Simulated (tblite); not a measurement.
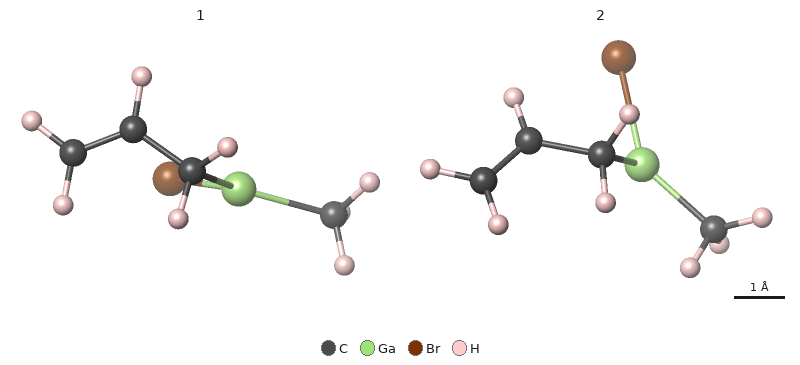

Two geometries of C4H8BrGa, drawn at one scale. One is the start of a relaxation, the other its converged end. The picture is a ball-and-stick view, seen at a tilt.

The calculation used GFN2-xTB geometry optimisation, gas phase in tblite 0.8.0. 

Which geometry has the lower energy?

Answer. Structure 1 is the relaxed one. The energy falls by 1.111 eV in 159 geometry steps. The Br atom moves most after the best rigid fit: 2.67 Å. By element the largest moves are Br 2.67 Å, H 1.26 Å, C 0.68 Å, Ga 0.67 Å. Near-neighbour distances that change, for instance: Br–Ga 2.472 → 2.313 Å, C–Ga 1.942 → 2.091 Å, C–Ga 1.982 → 2.057 Å, C–H 1.112 → 1.076 Å. Among the angles between lasting bonds that change: C–Ga–C 104.3° → 132.4°, C–Ga–Br 141.9° → 113.9°, Ga–C–H 125.0° → 111.5°. Among other motions, groups turn about C–C by about 25°. Cost: 1.8 s on 1 thread of Arm Neoverse N1, with other jobs on the host.
